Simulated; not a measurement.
**Run report: CH5Ga, molecular dynamics (part 1 of 3)**

CH5Ga, computed with RKS PBE-D4/def2-SVP.

It belongs to a series of runs on one base structure; here: dynamics from the highest image of the converged band. Figures and captions count atoms from 1; the log counts them from 0 in places.

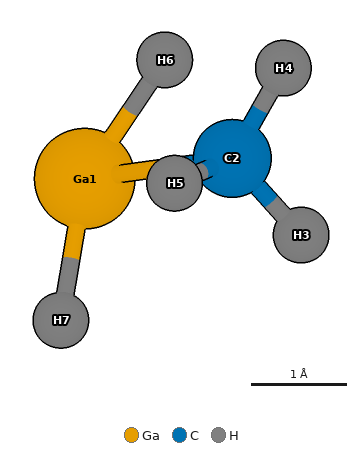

**Figure 1.** The starting structure (ball-and-stick view, seen at a tilt; atoms are numbered from 1 in the order of the input). Sticks mark near contacts. Bond lengths as drawn: C–Ga 2.34 Å, C–H 1.11 Å and Ga–H 1.56 to 1.57 Å.

**Input**
```yaml
crystal:
  periodic: [false, false, false]
  atoms:
    - { symbol: Ga, position_ang: [0.391193, -0.053511, -0.538075] }
    - { symbol: C, position_ang: [1.177885, -0.016608, 1.668088] }
    - { symbol: H, position_ang: [0.448421, -0.670808, 2.187337] }
    - { symbol: H, position_ang: [2.209314, -0.330877, 1.91535] }
    - { symbol: H, position_ang: [1.027399, 1.044629, 1.952396] }
    - { symbol: H, position_ang: [1.800255, -0.456397, -0.010116] }
    - { symbol: H, position_ang: [-0.997067, 0.483572, -0.037281] }
basis:
  gaussian: { orbitals: def2-SVP }
hamiltonian:
  xc: pbe
  dispersion: d4
md:
  timestep: 0.5
  n_steps: 200
  ensemble: nve
  temperature: 100.0
  initial_velocities: maxwell_boltzmann
  seed: 2775
```

Hardware: 1 thread of Intel Xeon (Sapphire Rapids), 32 GiB of memory available, shared host.

Run as:
```bash
dft run input.yaml --threads 1 --pin off --max-ram 2048MiB --backend cpu --events-out ev --progress --plain --runs-dir out
```

**Log**
```
Engine: dft, x86_64-unknown-linux-gnu
Functional definition: PBE
  parameter kappa = 0.804
  parameter beta = 0.06672455060314922
  exchange = pbe_x(kappa = kappa, mu = beta*pi^2/3)
  correlation = pbe_c(beta = beta)
803 factors; their error is unknown
mean field evaluation 1: about -53463.7899 eV, gradient 6.8e1 eV
mean field evaluation 2: about -53376.2442 eV, gradient 1.4e2 eV
mean field evaluation 4: about -53474.0603 eV, gradient 2.1e1 eV
mean field evaluation 8: about -53476.2526 eV, gradient 2.8e-1 eV
mean field evaluation 16: about -53476.2219 eV, gradient 2.6e-5 eV
mean field -53476.22186483 eV, -1965.2149060473 hartree, gradient 2.6e-5 eV, S^2 0.000000; 0 other end points of the search recorded, 0 dependent functions left out
the calculation of the forces begins
reference -53476.22189778 eV, -1965.2149072585 hartree; 21, 21 occupied and 50, 50 virtual orbitals, 803 factors
md step     0: t =     0.00 fs  T =   100.0 K  F+E_penalty+E_count = -53476.31557918 eV  E_kin = 0.064630 eV  conserved = -53476.25094919 eV  (26 SCF iters)
these checks for a lower state are left out or cut short: starts, cluster_reference, orbital_swaps, neighbouring_geometries, increment
803 factors; their error is unknown
mean field -53476.22082701 eV, -1965.2148679084 hartree, gradient 1.8e-5 eV, S^2 0.000000; 0 other end points of the search recorded, 0 dependent functions left out
the calculation of the forces begins
reference -53476.22085998 eV, -1965.2148691201 hartree; 21, 21 occupied and 50, 50 virtual orbitals, 803 factors
md step     1: t =     0.50 fs  T =    98.5 K  F+E_penalty+E_count = -53476.31458747 eV  E_kin = 0.063657 eV  conserved = -53476.25093010 eV  (28 SCF iters)
[... from here on the SCF iterations and repeated set-up lines of each step are left out, up to the last step ...]
md step     2: t =     1.00 fs  T =    94.4 K  F+E_penalty+E_count = -53476.31189571 eV  E_kin = 0.061011 eV  conserved = -53476.25088432 eV  (29 SCF iters)
md step     3: t =     1.50 fs  T =    88.8 K  F+E_penalty+E_count = -53476.30821676 eV  E_kin = 0.057391 eV  conserved = -53476.25082535 eV  (29 SCF iters)
md step     4: t =     2.00 fs  T =    83.1 K  F+E_penalty+E_count = -53476.30447670 eV  E_kin = 0.053708 eV  conserved = -53476.25076836 eV  (28 SCF iters)
md step     5: t =     2.50 fs  T =    78.7 K  F+E_penalty+E_count = -53476.30157492 eV  E_kin = 0.050849 eV  conserved = -53476.25072606 eV  (29 SCF iters)
md step     6: t =     3.00 fs  T =    76.5 K  F+E_penalty+E_count = -53476.30017716 eV  E_kin = 0.049470 eV  conserved = -53476.25070750 eV  (27 SCF iters)
md step     7: t =     3.50 fs  T =    77.2 K  F+E_penalty+E_count = -53476.30057752 eV  E_kin = 0.049863 eV  conserved = -53476.25071487 eV  (28 SCF iters)
md step     8: t =     4.00 fs  T =    80.3 K  F+E_penalty+E_count = -53476.30265952 eV  E_kin = 0.051915 eV  conserved = -53476.25074432 eV  (28 SCF iters)
md step     9: t =     4.50 fs  T =    85.4 K  F+E_penalty+E_count = -53476.30595898 eV  E_kin = 0.055173 eV  conserved = -53476.25078595 eV  (29 SCF iters)
md step    10: t =     5.00 fs  T =    91.3 K  F+E_penalty+E_count = -53476.30982336 eV  E_kin = 0.058998 eV  conserved = -53476.25082542 eV  (29 SCF iters)
md step    11: t =     5.50 fs  T =    97.2 K  F+E_penalty+E_count = -53476.31363984 eV  E_kin = 0.062793 eV  conserved = -53476.25084714 eV  (28 SCF iters)
md step    12: t =     6.00 fs  T =   102.5 K  F+E_penalty+E_count = -53476.31708069 eV  E_kin = 0.066242 eV  conserved = -53476.25083851 eV  (29 SCF iters)
md step    13: t =     6.50 fs  T =   107.5 K  F+E_penalty+E_count = -53476.32029639 eV  E_kin = 0.069501 eV  conserved = -53476.25079507 eV  (29 SCF iters)
md step    14: t =     7.00 fs  T =   113.4 K  F+E_penalty+E_count = -53476.32398110 eV  E_kin = 0.073258 eV  conserved = -53476.25072293 eV  (28 SCF iters)
md step    15: t =     7.50 fs  T =   121.7 K  F+E_penalty+E_count = -53476.32926895 eV  E_kin = 0.078630 eV  conserved = -53476.25063854 eV  (27 SCF iters)
md step    16: t =     8.00 fs  T =   134.5 K  F+E_penalty+E_count = -53476.33747912 eV  E_kin = 0.086917 eV  conserved = -53476.25056187 eV  (27 SCF iters)
md step    17: t =     8.50 fs  T =   153.6 K  F+E_penalty+E_count = -53476.34980891 eV  E_kin = 0.099302 eV  conserved = -53476.25050727 eV  (27 SCF iters)
md step    18: t =     9.00 fs  T =   180.5 K  F+E_penalty+E_count = -53476.36711517 eV  E_kin = 0.116639 eV  conserved = -53476.25047571 eV  (29 SCF iters)
md step    19: t =     9.50 fs  T =   215.8 K  F+E_penalty+E_count = -53476.38990003 eV  E_kin = 0.139446 eV  conserved = -53476.25045378 eV  (28 SCF iters)
md step    20: t =    10.00 fs  T =   260.1 K  F+E_penalty+E_count = -53476.41852304 eV  E_kin = 0.168105 eV  conserved = -53476.25041779 eV  (29 SCF iters)
md step    21: t =    10.50 fs  T =   314.4 K  F+E_penalty+E_count = -53476.45356587 eV  E_kin = 0.203223 eV  conserved = -53476.25034295 eV  (28 SCF iters)
md step    22: t =    11.00 fs  T =   380.6 K  F+E_penalty+E_count = -53476.49621972 eV  E_kin = 0.246008 eV  conserved = -53476.25021203 eV  (29 SCF iters)
md step    23: t =    11.50 fs  T =   462.0 K  F+E_penalty+E_count = -53476.54857643 eV  E_kin = 0.298562 eV  conserved = -53476.25001492 eV  (29 SCF iters)
md step    24: t =    12.00 fs  T =   563.2 K  F+E_penalty+E_count = -53476.61376494 eV  E_kin = 0.363985 eV  conserved = -53476.24977966 eV  (28 SCF iters, 3 dispersion substeps)
md step    25: t =    12.50 fs  T =   690.4 K  F+E_penalty+E_count = -53476.69576481 eV  E_kin = 0.446228 eV  conserved = -53476.24953725 eV  (28 SCF iters, 3 dispersion substeps)
md step    26: t =    13.00 fs  T =   850.0 K  F+E_penalty+E_count = -53476.79872211 eV  E_kin = 0.549349 eV  conserved = -53476.24937294 eV  (28 SCF iters, 3 dispersion substeps)
md step    27: t =    13.50 fs  T =  1046.3 K  F+E_penalty+E_count = -53476.92568639 eV  E_kin = 0.676237 eV  conserved = -53476.24944900 eV  (27 SCF iters, 3 dispersion substeps)
md step    28: t =    14.00 fs  T =  1278.6 K  F+E_penalty+E_count = -53477.07643651 eV  E_kin = 0.826367 eV  conserved = -53476.25006936 eV  (28 SCF iters, 3 dispersion substeps)
md step    29: t =    14.50 fs  T =  1534.3 K  F+E_penalty+E_count = -53477.24336793 eV  E_kin = 0.991628 eV  conserved = -53476.25173958 eV  (27 SCF iters, 3 dispersion substeps)
md step    30: t =    15.00 fs  T =  1778.8 K  F+E_penalty+E_count = -53477.40474273 eV  E_kin = 1.149630 eV  conserved = -53476.25511320 eV  (26 SCF iters, 3 dispersion substeps)
md step    31: t =    15.50 fs  T =  1943.7 K  F+E_penalty+E_count = -53477.51674563 eV  E_kin = 1.256241 eV  conserved = -53476.26050492 eV  (26 SCF iters, 3 dispersion substeps)
md step    32: t =    16.00 fs  T =  1927.9 K  F+E_penalty+E_count = -53477.51245640 eV  E_kin = 1.246000 eV  conserved = -53476.26645610 eV  (26 SCF iters, 3 dispersion substeps)
md step    33: t =    16.50 fs  T =  1642.1 K  F+E_penalty+E_count = -53477.32896093 eV  E_kin = 1.061319 eV  conserved = -53476.26764175 eV  (26 SCF iters, 3 dispersion substeps)
md step    34: t =    17.00 fs  T =  1129.1 K  F+E_penalty+E_count = -53476.98670786 eV  E_kin = 0.729738 eV  conserved = -53476.25697020 eV  (26 SCF iters, 3 dispersion substeps)
md step    35: t =    17.50 fs  T =   673.4 K  F+E_penalty+E_count = -53476.67448345 eV  E_kin = 0.435207 eV  conserved = -53476.23927639 eV  (27 SCF iters, 3 dispersion substeps)
md step    36: t =    18.00 fs  T =   647.4 K  F+E_penalty+E_count = -53476.65471210 eV  E_kin = 0.418400 eV  conserved = -53476.23631220 eV  (26 SCF iters, 3 dispersion substeps)
md step    37: t =    18.50 fs  T =  1109.1 K  F+E_penalty+E_count = -53476.96919908 eV  E_kin = 0.716786 eV  conserved = -53476.25241341 eV  (26 SCF iters, 3 dispersion substeps)
md step    38: t =    19.00 fs  T =  1729.6 K  F+E_penalty+E_count = -53477.38407835 eV  E_kin = 1.117866 eV  conserved = -53476.26621228 eV  (25 SCF iters, 3 dispersion substeps)
md step    39: t =    19.50 fs  T =  2171.9 K  F+E_penalty+E_count = -53477.67147012 eV  E_kin = 1.403723 eV  conserved = -53476.26774675 eV  (26 SCF iters, 3 dispersion substeps)
md step    40: t =    20.00 fs  T =  2333.3 K  F+E_penalty+E_count = -53477.77078009 eV  E_kin = 1.508005 eV  conserved = -53476.26277500 eV  (26 SCF iters, 3 dispersion substeps)
md step    41: t =    20.50 fs  T =  2276.4 K  F+E_penalty+E_count = -53477.72872123 eV  E_kin = 1.471247 eV  conserved = -53476.25747418 eV  (26 SCF iters, 3 dispersion substeps)
md step    42: t =    21.00 fs  T =  2099.1 K  F+E_penalty+E_count = -53477.61059053 eV  E_kin = 1.356658 eV  conserved = -53476.25393261 eV  (26 SCF iters, 3 dispersion substeps)
md step    43: t =    21.50 fs  T =  1874.5 K  F+E_penalty+E_count = -53477.46348185 eV  E_kin = 1.211472 eV  conserved = -53476.25200944 eV  (26 SCF iters, 3 dispersion substeps)
md step    44: t =    22.00 fs  T =  1644.6 K  F+E_penalty+E_count = -53477.31394081 eV  E_kin = 1.062883 eV  conserved = -53476.25105801 eV  (28 SCF iters, 3 dispersion substeps)
md step    45: t =    22.50 fs  T =  1431.2 K  F+E_penalty+E_count = -53477.17553631 eV  E_kin = 0.924970 eV  conserved = -53476.25056604 eV  (28 SCF iters, 3 dispersion substeps)
md step    46: t =    23.00 fs  T =  1246.2 K  F+E_penalty+E_count = -53477.05569778 eV  E_kin = 0.805441 eV  conserved = -53476.25025668 eV  (28 SCF iters, 3 dispersion substeps)
md step    47: t =    23.50 fs  T =  1097.3 K  F+E_penalty+E_count = -53476.95917928 eV  E_kin = 0.709170 eV  conserved = -53476.25000900 eV  (28 SCF iters, 3 dispersion substeps)
md step    48: t =    24.00 fs  T =   989.7 K  F+E_penalty+E_count = -53476.88943498 eV  E_kin = 0.639662 eV  conserved = -53476.24977294 eV  (28 SCF iters, 3 dispersion substeps)
md step    49: t =    24.50 fs  T =   928.8 K  F+E_penalty+E_count = -53476.84986431 eV  E_kin = 0.600303 eV  conserved = -53476.24956134 eV  (28 SCF iters, 3 dispersion substeps)
md step    50: t =    25.00 fs  T =   919.7 K  F+E_penalty+E_count = -53476.84379952 eV  E_kin = 0.594397 eV  conserved = -53476.24940231 eV  (28 SCF iters, 3 dispersion substeps)
md step    51: t =    25.50 fs  T =   966.2 K  F+E_penalty+E_count = -53476.87376492 eV  E_kin = 0.624449 eV  conserved = -53476.24931638 eV  (28 SCF iters, 3 dispersion substeps)
md step    52: t =    26.00 fs  T =  1070.3 K  F+E_penalty+E_count = -53476.94103389 eV  E_kin = 0.691712 eV  conserved = -53476.24932172 eV  (28 SCF iters, 3 dispersion substeps)
md step    53: t =    26.50 fs  T =  1231.6 K  F+E_penalty+E_count = -53477.04540673 eV  E_kin = 0.795966 eV  conserved = -53476.24944119 eV  (28 SCF iters, 3 dispersion substeps)
md step    54: t =    27.00 fs  T =  1447.5 K  F+E_penalty+E_count = -53477.18524805 eV  E_kin = 0.935528 eV  conserved = -53476.24971977 eV  (28 SCF iters, 3 dispersion substeps)
md step    55: t =    27.50 fs  T =  1712.6 K  F+E_penalty+E_count = -53477.35719378 eV  E_kin = 1.106878 eV  conserved = -53476.25031592 eV  (28 SCF iters, 3 dispersion substeps)
md step    56: t =    28.00 fs  T =  2013.6 K  F+E_penalty+E_count = -53477.55290464 eV  E_kin = 1.301373 eV  conserved = -53476.25153211 eV  (26 SCF iters, 3 dispersion substeps)
md step    57: t =    28.50 fs  T =  2322.2 K  F+E_penalty+E_count = -53477.75463360 eV  E_kin = 1.500809 eV  conserved = -53476.25382493 eV  (26 SCF iters, 3 dispersion substeps)
md step    58: t =    29.00 fs  T =  2587.6 K  F+E_penalty+E_count = -53477.93016269 eV  E_kin = 1.672362 eV  conserved = -53476.25780111 eV  (26 SCF iters, 3 dispersion substeps)
md step    59: t =    29.50 fs  T =  2727.1 K  F+E_penalty+E_count = -53478.02612572 eV  E_kin = 1.762504 eV  conserved = -53476.26362185 eV  (26 SCF iters, 3 dispersion substeps)
md step    60: t =    30.00 fs  T =  2632.0 K  F+E_penalty+E_count = -53477.97025115 eV  E_kin = 1.701079 eV  conserved = -53476.26917216 eV  (25 SCF iters, 3 dispersion substeps)
md step    61: t =    30.50 fs  T =  2230.7 K  F+E_penalty+E_count = -53477.70942642 eV  E_kin = 1.441689 eV  conserved = -53476.26773702 eV  (26 SCF iters, 3 dispersion substeps)
md step    62: t =    31.00 fs  T =  1631.5 K  F+E_penalty+E_count = -53477.30690378 eV  E_kin = 1.054413 eV  conserved = -53476.25249087 eV  (27 SCF iters, 3 dispersion substeps)
md step    63: t =    31.50 fs  T =  1206.5 K  F+E_penalty+E_count = -53477.01416005 eV  E_kin = 0.779771 eV  conserved = -53476.23438903 eV  (26 SCF iters, 3 dispersion substeps)
md step    64: t =    32.00 fs  T =  1320.6 K  F+E_penalty+E_count = -53477.09175943 eV  E_kin = 0.853524 eV  conserved = -53476.23823514 eV  (26 SCF iters, 3 dispersion substeps)
md step    65: t =    32.50 fs  T =  1898.1 K  F+E_penalty+E_count = -53477.48533756 eV  E_kin = 1.226713 eV  conserved = -53476.25862499 eV  (25 SCF iters, 3 dispersion substeps)
md step    66: t =    33.00 fs  T =  2512.5 K  F+E_penalty+E_count = -53477.89427022 eV  E_kin = 1.623799 eV  conserved = -53476.27047089 eV  (25 SCF iters, 3 dispersion substeps)
md step    67: t =    33.50 fs  T =  2848.3 K  F+E_penalty+E_count = -53478.10995880 eV  E_kin = 1.840866 eV  conserved = -53476.26909293 eV  (25 SCF iters, 3 dispersion substeps)
md step    68: t =    34.00 fs  T =  2863.7 K  F+E_penalty+E_count = -53478.11352665 eV  E_kin = 1.850809 eV  conserved = -53476.26271721 eV  (25 SCF iters, 3 dispersion substeps)
md step    69: t =    34.50 fs  T =  2659.8 K  F+E_penalty+E_count = -53477.97598466 eV  E_kin = 1.719031 eV  conserved = -53476.25695362 eV  (26 SCF iters, 3 dispersion substeps)
md step    70: t =    35.00 fs  T =  2351.7 K  F+E_penalty+E_count = -53477.77307731 eV  E_kin = 1.519911 eV  conserved = -53476.25316615 eV  (27 SCF iters, 3 dispersion substeps)
md step    71: t =    35.50 fs  T =  2023.2 K  F+E_penalty+E_count = -53477.55859043 eV  E_kin = 1.307576 eV  conserved = -53476.25101454 eV  (28 SCF iters, 3 dispersion substeps)
md step    72: t =    36.00 fs  T =  1725.0 K  F+E_penalty+E_count = -53477.36478795 eV  E_kin = 1.114838 eV  conserved = -53476.24994954 eV  (28 SCF iters, 3 dispersion substeps)
md step    73: t =    36.50 fs  T =  1479.5 K  F+E_penalty+E_count = -53477.20558492 eV  E_kin = 0.956174 eV  conserved = -53476.24941053 eV  (29 SCF iters, 3 dispersion substeps)
md step    74: t =    37.00 fs  T =  1296.6 K  F+E_penalty+E_count = -53477.08703363 eV  E_kin = 0.837981 eV  conserved = -53476.24905245 eV  (28 SCF iters, 3 dispersion substeps)
md step    75: t =    37.50 fs  T =  1185.6 K  F+E_penalty+E_count = -53477.01510519 eV  E_kin = 0.766246 eV  conserved = -53476.24885928 eV  (28 SCF iters, 3 dispersion substeps)
md step    76: t =    38.00 fs  T =  1152.5 K  F+E_penalty+E_count = -53476.99366051 eV  E_kin = 0.744871 eV  conserved = -53476.24878942 eV  (28 SCF iters, 3 dispersion substeps)
md step    77: t =    38.50 fs  T =  1199.5 K  F+E_penalty+E_count = -53477.02406431 eV  E_kin = 0.775243 eV  conserved = -53476.24882084 eV  (28 SCF iters, 3 dispersion substeps)
md step    78: t =    39.00 fs  T =  1325.4 K  F+E_penalty+E_count = -53477.10561431 eV  E_kin = 0.856636 eV  conserved = -53476.24897839 eV  (28 SCF iters, 3 dispersion substeps)
md step    79: t =    39.50 fs  T =  1525.3 K  F+E_penalty+E_count = -53477.23512117 eV  E_kin = 0.985810 eV  conserved = -53476.24931073 eV  (26 SCF iters, 3 dispersion substeps)
md step    80: t =    40.00 fs  T =  1790.5 K  F+E_penalty+E_count = -53477.40704748 eV  E_kin = 1.157187 eV  conserved = -53476.24986066 eV  (28 SCF iters, 3 dispersion substeps)
md step    81: t =    40.50 fs  T =  2109.7 K  F+E_penalty+E_count = -53477.61447311 eV  E_kin = 1.363502 eV  conserved = -53476.25097065 eV  (28 SCF iters, 3 dispersion substeps)
md step    82: t =    41.00 fs  T =  2459.5 K  F+E_penalty+E_count = -53477.84275316 eV  E_kin = 1.589570 eV  conserved = -53476.25318364 eV  (27 SCF iters, 3 dispersion substeps)
md step    83: t =    41.50 fs  T =  2788.3 K  F+E_penalty+E_count = -53478.05923098 eV  E_kin = 1.802098 eV  conserved = -53476.25713347 eV  (26 SCF iters, 3 dispersion substeps)
md step    84: t =    42.00 fs  T =  3008.6 K  F+E_penalty+E_count = -53478.20770975 eV  E_kin = 1.944480 eV  conserved = -53476.26322985 eV  (25 SCF iters, 3 dispersion substeps)
md step    85: t =    42.50 fs  T =  2998.4 K  F+E_penalty+E_count = -53478.20799175 eV  E_kin = 1.937857 eV  conserved = -53476.27013522 eV  (26 SCF iters, 3 dispersion substeps)
md step    86: t =    43.00 fs  T =  2648.0 K  F+E_penalty+E_count = -53477.98326115 eV  E_kin = 1.711385 eV  conserved = -53476.27187616 eV  (26 SCF iters, 3 dispersion substeps)
md step    87: t =    43.50 fs  T =  2000.1 K  F+E_penalty+E_count = -53477.55187840 eV  E_kin = 1.292669 eV  conserved = -53476.25920897 eV  (26 SCF iters, 3 dispersion substeps)
md step    88: t =    44.00 fs  T =  1397.9 K  F+E_penalty+E_count = -53477.14033162 eV  E_kin = 0.903452 eV  conserved = -53476.23688002 eV  (26 SCF iters, 3 dispersion substeps)
md step    89: t =    44.50 fs  T =  1309.0 K  F+E_penalty+E_count = -53477.07902117 eV  E_kin = 0.846037 eV  conserved = -53476.23298382 eV  (27 SCF iters, 3 dispersion substeps)
md step    90: t =    45.00 fs  T =  1809.4 K  F+E_penalty+E_count = -53477.42274215 eV  E_kin = 1.169429 eV  conserved = -53476.25331327 eV  (26 SCF iters, 3 dispersion substeps)
md step    91: t =    45.50 fs  T =  2487.6 K  F+E_penalty+E_count = -53477.87755612 eV  E_kin = 1.607765 eV  conserved = -53476.26979139 eV  (24 SCF iters, 3 dispersion substeps)
md step    92: t =    46.00 fs  T =  2936.1 K  F+E_penalty+E_count = -53478.16853582 eV  E_kin = 1.897594 eV  conserved = -53476.27094165 eV  (24 SCF iters, 3 dispersion substeps)
md step    93: t =    46.50 fs  T =  3043.6 K  F+E_penalty+E_count = -53478.23181653 eV  E_kin = 1.967078 eV  conserved = -53476.26473852 eV  (25 SCF iters, 3 dispersion substeps)
md step    94: t =    47.00 fs  T =  2893.8 K  F+E_penalty+E_count = -53478.12866069 eV  E_kin = 1.870246 eV  conserved = -53476.25841514 eV  (25 SCF iters, 3 dispersion substeps)
md step    95: t =    47.50 fs  T =  2607.6 K  F+E_penalty+E_count = -53477.93937453 eV  E_kin = 1.685277 eV  conserved = -53476.25409706 eV  (26 SCF iters, 3 dispersion substeps)
md step    96: t =    48.00 fs  T =  2278.3 K  F+E_penalty+E_count = -53477.72401355 eV  E_kin = 1.472447 eV  conserved = -53476.25156635 eV  (28 SCF iters, 3 dispersion substeps)
md step    97: t =    48.50 fs  T =  1964.1 K  F+E_penalty+E_count = -53477.51957849 eV  E_kin = 1.269377 eV  conserved = -53476.25020173 eV  (28 SCF iters, 3 dispersion substeps)
md step    98: t =    49.00 fs  T =  1695.0 K  F+E_penalty+E_count = -53477.34494955 eV  E_kin = 1.095506 eV  conserved = -53476.24944327 eV  (28 SCF iters, 3 dispersion substeps)
md step    99: t =    49.50 fs  T =  1486.9 K  F+E_penalty+E_count = -53477.20998414 eV  E_kin = 0.961012 eV  conserved = -53476.24897167 eV  (27 SCF iters, 3 dispersion substeps)
md step   100: t =    50.00 fs  T =  1351.3 K  F+E_penalty+E_count = -53477.12205751 eV  E_kin = 0.873347 eV  conserved = -53476.24871005 eV  (28 SCF iters, 3 dispersion substeps)
md step   101: t =    50.50 fs  T =  1295.8 K  F+E_penalty+E_count = -53477.08607709 eV  E_kin = 0.837460 eV  conserved = -53476.24861759 eV  (28 SCF iters, 3 dispersion substeps)
md step   102: t =    51.00 fs  T =  1323.2 K  F+E_penalty+E_count = -53477.10383880 eV  E_kin = 0.855175 eV  conserved = -53476.24866423 eV  (28 SCF iters, 3 dispersion substeps)
md step   103: t =    51.50 fs  T =  1432.2 K  F+E_penalty+E_count = -53477.17447745 eV  E_kin = 0.925620 eV  conserved = -53476.24885768 eV  (28 SCF iters, 3 dispersion substeps)
md step   104: t =    52.00 fs  T =  1617.0 K  F+E_penalty+E_count = -53477.29432460 eV  E_kin = 1.045089 eV  conserved = -53476.24923545 eV  (28 SCF iters, 3 dispersion substeps)
```

Cost: the PBE-D4/def2-SVP dynamics run behind this (7 atoms in its input) took 3 min (wall time) on one thread of Intel Xeon Platinum 8488C (Sapphire Rapids). The machine was shared, and the program was a development build.
